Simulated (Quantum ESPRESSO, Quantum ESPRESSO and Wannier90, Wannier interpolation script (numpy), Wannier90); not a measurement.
# Turning the moments of 1T ScF2 monolayer

Aim: see how the Hall vector of 1T ScF2 monolayer follows the direction of the moments.

Program: Quantum ESPRESSO and Wannier90. Level of theory: PBE, plane waves, spinors with spin–orbit coupling; Wannier interpolation. Results are calculated unless marked as measured.

**1. Starting point**

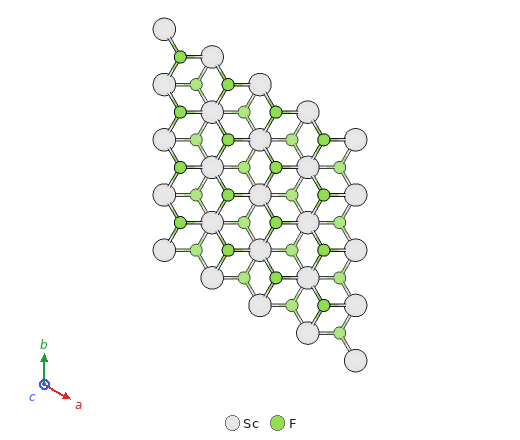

Start, viewed from above; scandium white, fluorine green. 4×4×1 cells are drawn. Some periodic images of atoms are drawn too.

The cell holds 3 atoms: 1 Sc and 2 F. Its edges and angles: a = 3.114 Å, b = 3.114 Å, c = 15.620 Å, α = 90.0°, β = 90.0°, γ = 120.0°. own sheet built from covalent radii, 13 A of vacuum; start for a relaxation. Vacuum lies along c.

 

**2. Coarse relaxation**

The built sheet is only a guess, so atoms and in-plane cell are relaxed first, cheaply: no spin–orbit coupling and a coarse mesh. The height of the cell is held.

relax.in reads:

```
&control
  calculation = 'vc-relax', prefix = 'w', outdir = './tmp', pseudo_dir = './pseudo', forc_conv_thr = 2e-03, etot_conv_thr = 1e-5, nstep = 45
/
&system
  ibrav = 0, nat = 3, ntyp = 2
  ecutwfc = 76
  occupations = 'smearing', smearing = 'fd', degauss = 0.003675
  nspin = 2
  starting_magnetization(1) = 0.136
/
&electrons
  conv_thr = 1e-09, mixing_beta = 0.4, electron_maxstep = 100
/
&ions
/
&cell
  cell_dofree = '2Dxy', press_conv_thr = 2.0
/
CELL_PARAMETERS angstrom
 3.1144400000 0.0000000000 0.0000000000
 -1.5572200000 2.6971840000 0.0000000000
 0.0000000000 0.0000000000 15.6200000000
ATOMIC_SPECIES
 Sc 1.0 Sc.upf
 F 1.0 F.upf
ATOMIC_POSITIONS crystal
 Sc 0.0000000000 0.0000000000 0.5000000000
 F 0.3333333300 0.6666666700 0.5838546100
 F 0.6666666700 0.3333333300 0.4161453900
K_POINTS automatic
 6 6 1 0 0 0
```

Started as:

```console
> OMP_NUM_THREADS=1 mpirun -n 4 pw.x -nk 4 -in relax.in > relax.out
```

The log of the run:

```text
[excerpt: banner, timings and solver notes left out]
Program PWSCF v.7.5 starts
     bravais-lattice index     =            0
     lattice parameter (alat)  =       5.8854  a.u.
     unit-cell volume          =     885.4584 (a.u.)^3
     number of atoms/cell      =            3
     number of atomic types    =            2
     number of electrons       =        25.00
     number of Kohn-Sham states=           17
[...]
Called by *egterg:
     Called by h_psi:
                                        0.00s GPU  (    2196 calls)
     General routines
     Parallel routines
=------------------------------------------------------------------------------=
   JOB DONE.
=------------------------------------------------------------------------------=
=------------------------------------------------------------------------------=
   JOB DONE.
=------------------------------------------------------------------------------=
[key lines of the parts left out:]
!    total energy              =    -195.76519400 Ry
total magnetization       =     0.83 Bohr mag/cell
the Fermi energy is     0.9869 ev
convergence has been achieved in  16 iterations
```

Elapsed: 3.4 min, on 4 MPI ranks of Arm Neoverse V1, shared host; 13 min of CPU time.

Over 11 geometries the lattice constant goes from 3.114 to 3.191 Å and the thickness between the outer atoms from 2.62 to 2.34 Å; the total force ends at 0.006 eV/Å.

**3. Relaxation**

A finer mesh and a tighter force limit carry the relaxation on; a new start also renews the basis for the changed cell.

relax.in reads:

```
&control
  calculation = 'vc-relax', prefix = 'w', outdir = './tmp', pseudo_dir = './pseudo', forc_conv_thr = 4e-04, etot_conv_thr = 1e-5, nstep = 45
/
&system
  ibrav = 0, nat = 3, ntyp = 2
  ecutwfc = 76
  occupations = 'smearing', smearing = 'fd', degauss = 0.003675
  nspin = 2
  starting_magnetization(1) = 0.136
/
&electrons
  conv_thr = 1e-09, mixing_beta = 0.4, electron_maxstep = 100
/
&ions
/
&cell
  cell_dofree = '2Dxy', press_conv_thr = 0.5
/
CELL_PARAMETERS angstrom
 3.1912102990 0.0000000000 0.0000000000
 -1.5956051495 2.7636691877 0.0000000000
 0.0000000000 0.0000000000 15.6200000000
ATOMIC_SPECIES
 Sc 1.0 Sc.upf
 F 1.0 F.upf
ATOMIC_POSITIONS crystal
 Sc -0.0000000000 0.0000000000 0.5000000000
 F 0.3333333333 0.6666666667 0.5747468606
 F 0.6666666667 0.3333333333 0.4252531394
K_POINTS automatic
 8 8 1 0 0 0
```

The log of the run:

```text
[excerpt: banner, timings and solver notes left out]
[banner, memory and clock lines left out]
     bravais-lattice index     =            0
     lattice parameter (alat)  =       6.0305  a.u.
     unit-cell volume          =     929.6492 (a.u.)^3
     number of atoms/cell      =            3
     number of atomic types    =            2
     number of electrons       =        25.00
[...]
-0.00004092  -0.00000000   0.00000000           -6.02       -0.00        0.00
   0.00000000  -0.00004092   0.00000000            0.00       -6.02        0.00
  -0.00000000  -0.00000000   0.00001520           -0.00       -0.00        2.24
     XML data file, charge density, pseudopotentials, collected wavefunctions
                                        0.00s GPU  (    2794 calls)
                                        0.00s GPU  (    2794 calls)
[key lines of the parts left out:]
!    total energy              =    -195.76270649 Ry
total magnetization       =     0.00 Bohr mag/cell
the Fermi energy is     0.9629 ev
convergence has been achieved in  28 iterations
```

Elapsed: 3.9 min, on 4 MPI ranks.

Over 11 geometries the lattice constant goes from 3.191 to 3.225 Å and the thickness between the outer atoms from 2.34 to 2.29 Å; the total force ends at 0.19 eV/Å.

**4. SCF on spinors, Quantum ESPRESSO**

Without spin–orbit coupling the anomalous Hall conductivity of a collinear magnet vanishes, so the run uses two-component states. It also sets the energy scale for the windows of the Wannier step. With the coupling on, the direction of the moments lowers the symmetry and decides which components may be finite.

Starting order: parallel moments, majority spin along (0.00, 0.00, 1.00).

scf.in reads:

```
&control
  calculation = 'scf', prefix = 'w', outdir = './tmp', pseudo_dir = './pseudo'
/
&system
  ibrav = 0, nat = 3, ntyp = 2
  ecutwfc = 71
  occupations = 'smearing', smearing = 'fd', degauss = 0.003675
  nbnd = 39
  noncolin = .true., lspinorb = .true.
  starting_magnetization(1) = 0.136, angle1(1) = 0.0000, angle2(1) = 0.0000
/
&electrons
  conv_thr = 1e-09, mixing_beta = 0.4, mixing_mode = 'plain', electron_maxstep = 100
/
CELL_PARAMETERS angstrom
 3.22534843 0.00000000 0.00000000
 -1.61267422 2.79323368 0.00000000
 0.00000000 0.00000000 15.62000000
ATOMIC_SPECIES
 Sc 1.0 Sc.upf
 F 1.0 F.upf
ATOMIC_POSITIONS crystal
 Sc 0.00000000 0.00000000 0.50000000
 F 0.33333333 0.66666667 0.57337605
 F 0.66666667 0.33333333 0.42662395
K_POINTS automatic
 8 8 1 0 0 0
```

Started as:

```console
> OMP_NUM_THREADS=1 mpirun -n 4 pw.x -nk 4 -in scf.in > scf.out
```

The log of the run:

```text
[excerpt: banner, timings and solver notes left out]
[banner, memory and clock lines left out]
     bravais-lattice index     =            0
     lattice parameter (alat)  =       6.0950  a.u.
     unit-cell volume          =     949.6456 (a.u.)^3
     number of atoms/cell      =            3
     number of atomic types    =            2
     number of electrons       =        25.00
[...]
xc contribution           =     -38.55321613 Ry
     ewald contribution        =     247.35534990 Ry
     total magnetization       =    -0.00     0.00     0.95 Bohr mag/cell
     absolute magnetization    =     0.95 Bohr mag/cell
     convergence has been achieved in  12 iterations
     XML data file, charge density, pseudopotentials, collected wavefunctions
                                        0.00s GPU  (     183 calls)
                                        0.00s GPU  (     183 calls)
[key lines of the parts left out:]
!    total energy              =    -195.74900789 Ry
the Fermi energy is     1.0492 ev
```

It took 56 s on 4 MPI ranks; 3.7 min of CPU time.

Read from the output:

```
Fermi energy           : 1.049 eV
magnetization          : 0, 0, 0.95 μB
absolute magnetization : 0.95 μB
```

The run ends ferromagnetic, in the typed pattern.

**5. Non-self-consistent run**

This interface needs every point of a uniform mesh, without symmetry, and many empty states for the outer window.

nscf.in reads:

```
&control
  calculation = 'nscf', prefix = 'w', outdir = './tmp', pseudo_dir = './pseudo', verbosity = 'low'
/
&system
  ibrav = 0, nat = 3, ntyp = 2
  ecutwfc = 71
  occupations = 'smearing', smearing = 'fd', degauss = 0.003675
  nbnd = 102
  noncolin = .true., lspinorb = .true.
  starting_magnetization(1) = 0.136, angle1(1) = 0.0000, angle2(1) = 0.0000
  nosym = .true., noinv = .true.
/
&electrons
  conv_thr = 1e-09, mixing_beta = 0.4, mixing_mode = 'plain', electron_maxstep = 100, diago_full_acc = .true.
/
CELL_PARAMETERS angstrom
 3.22534843 0.00000000 0.00000000
 -1.61267422 2.79323368 0.00000000
 0.00000000 0.00000000 15.62000000
ATOMIC_SPECIES
 Sc 1.0 Sc.upf
 F 1.0 F.upf
ATOMIC_POSITIONS crystal
 Sc 0.00000000 0.00000000 0.50000000
 F 0.33333333 0.66666667 0.57337605
 F 0.66666667 0.33333333 0.42662395
K_POINTS crystal
25
 0.0000000000 0.0000000000 0.0000000000 0.04000000
 0.0000000000 0.2000000000 0.0000000000 0.04000000
 0.0000000000 0.4000000000 0.0000000000 0.04000000
 ... (the rest of the uniform mesh)
```

Started as:

```console
> OMP_NUM_THREADS=1 mpirun -n 4 pw.x -nk 4 -in nscf.in > nscf.out
```

The log of the run:

```text
[excerpt: banner, timings and solver notes left out]
[banner, memory and clock lines left out]
     bravais-lattice index     =            0
     lattice parameter (alat)  =       6.0950  a.u.
     unit-cell volume          =     949.6456 (a.u.)^3
     number of atoms/cell      =            3
     number of atomic types    =            2
     number of electrons       =        25.00
     number of Kohn-Sham states=          102
     kinetic-energy cutoff     =      71.0000  Ry
     charge density cutoff     =     284.0000  Ry
[...]
14.4363  14.4495  14.5178  14.5736  15.2557  15.4713  15.5820  15.6658
    16.8309  16.9623  17.0164  17.1034  17.6188  17.8234  18.2266  18.3273
    18.9952  19.0115  19.1922  19.2516  20.3824  20.5122  20.6968  20.8824
    21.1284  21.2548  21.7416  21.8819  23.0614  23.1807  23.2316  23.2591
    23.7692  23.8713  24.0181  24.1065  24.3392  24.4045
     the Fermi energy is     1.0448 ev
     (compare with:     1.0492 eV, computed in scf)
     XML data file, pseudopotentials, collected wavefunctions
                                        0.00s GPU  (     391 calls)
                                        0.00s GPU  (     391 calls)
```

It took 5.4 min on 4 MPI ranks; 22 min of CPU time.

**6. Overlaps, projections and spin matrices**

Overlaps between neighbouring points give spreads and the position operator; the spin matrices serve the spin current.

pw2wan.in reads:

```
&inputpp
  outdir = './tmp', prefix = 'w', seedname = 'w'
  write_mmn = .true., write_amn = .true., write_spn = .true., spn_formatted = .true.
/
```

Started as:

```console
> OMP_NUM_THREADS=1 mpirun -n 4 pw2wannier90.x -in pw2wan.in > pw2wannier90.out
```

The log of the run:

```text
[excerpt: banner, timings and solver notes left out]
[banner, memory and clock lines left out]
     Reading nscf_save data
     ./tmp/w.save/
     IMPORTANT: XC functional enforced from input :
     Exchange-correlation= PBE
                           (   1   4   3   4   0   0   0)
     Any further DFT definition will be discarded
     Please, verify this is what you really want
     Reading collected, re-writing distributed wavefunctions
      Spin CASE ( non-collinear )
  Wannier mode is: standalone
  -----------------
  *** Reading nnkp
  -----------------
[...]
0.000000    0.000000    2.421444  2  1  1    1.000000
[... cut ...]
  *** Compute  A projections
  Number of local k points =       25
  AMN calculated
  ---------------
  *** Compute  M
  ---------------
  Number of local k points =       25
  MMN calculated
  ------------------
  *** Compute  Spin
  ------------------
  Number of local k points =       25
  SPIN calculated
  *** Orbital terms are not computed
  *** SHC terms are not computed
  ----------------
  *** Write bands
  ----------------
  *** Plot info is not printed
  *** Parity info is not printed
  ------------
  *** Stop pp
  ------------
     Internal routines:
     Internal routines:
```

Run time: 46 s. Hardware: 4 MPI ranks; 3.1 min of CPU time.

**7. Wannier90**

Wannier90 first disentangles the subspace, then fixes the gauge.

w.win reads:

```
num_wann = 28
num_bands = 94
exclude_bands = 1-8
dis_win_max = 23.03
dis_froz_max = 3.3
dis_num_iter = 200
dis_conv_tol = 1e-7
dis_mix_ratio = 0.8
num_iter = 200
conv_tol = 1e-6
conv_window = 4
num_print_cycles = 50
guiding_centres = true
spinors = true
spn_formatted = true
write_u_matrices = true
begin projections
f=0.000000,0.000000,0.500000:s;d
f=0.333333,0.666667,0.573376:s;p
f=0.666667,0.333333,0.426624:s;p
end projections
begin unit_cell_cart
ang
 3.22534843 0.00000000 0.00000000
 -1.61267422 2.79323368 0.00000000
 0.00000000 0.00000000 15.62000000
end unit_cell_cart
begin atoms_frac
Sc 0.00000000 0.00000000 0.50000000
F 0.33333333 0.66666667 0.57337605
F 0.66666667 0.33333333 0.42662395
end atoms_frac
mp_grid = 5 5 1
begin kpoints
 0.0000000000 0.0000000000 0.0000000000
 0.0000000000 0.2000000000 0.0000000000
 0.0000000000 0.4000000000 0.0000000000
 ... (the rest of the uniform mesh)
end kpoints
```

Started as:

```console
> OMP_NUM_THREADS=1 mpirun -n 4 wannier90.x w > wannier90.out
```

The log of the run:

```text
[excerpt: banners, tables of k-points and intermediate centres left out]
                                    SYSTEM
                                    ------
                              Lattice Vectors (Ang)
                    a_1     3.225348   0.000000   0.000000
                    a_2    -1.612674   2.793234   0.000000
                    a_3     0.000000   0.000000  15.620000
                   Unit Cell Volume:     140.72295  (Ang^3)
                        Reciprocal-Space Vectors (Ang^-1)
                    b_1     1.948064   1.124715  -0.000000
[...]
 All done: wannier90 exiting
```

Numbers from this step:

* gauge-invariant spread: 26.03 Å²
* diagonal spread: 0.2907 Å²
* off-diagonal spread: 6.234 Å²
* total spread: 32.56 Å²

Interpolated by postw90 (geninterp) along a path through the zone, the model misses the run's bands near the Fermi energy by 23 meV r.m.s. (158 meV at most).

(Continued in part 2 of 2.)

[Logs and program files are shortened in this print: banners, set-up blocks, solver, clock and traceback lines can be left out without a mark of their own.]

[Logs are printed without paths, hosts, clocks, repeated set-up lines and the standing remarks that a program may print on its own settings, such as how far it seeks lower states.]

[Hosts, paths, dates, database ids (printed as entryN), source tags and the programs' standing remarks are cut or masked in the printed files.]

[Where a cell is said to come from a database of computed structures, the database is the Materials Project.]

[Lattice constants of own cells that a recipe calls measured were typed without a cited source.]
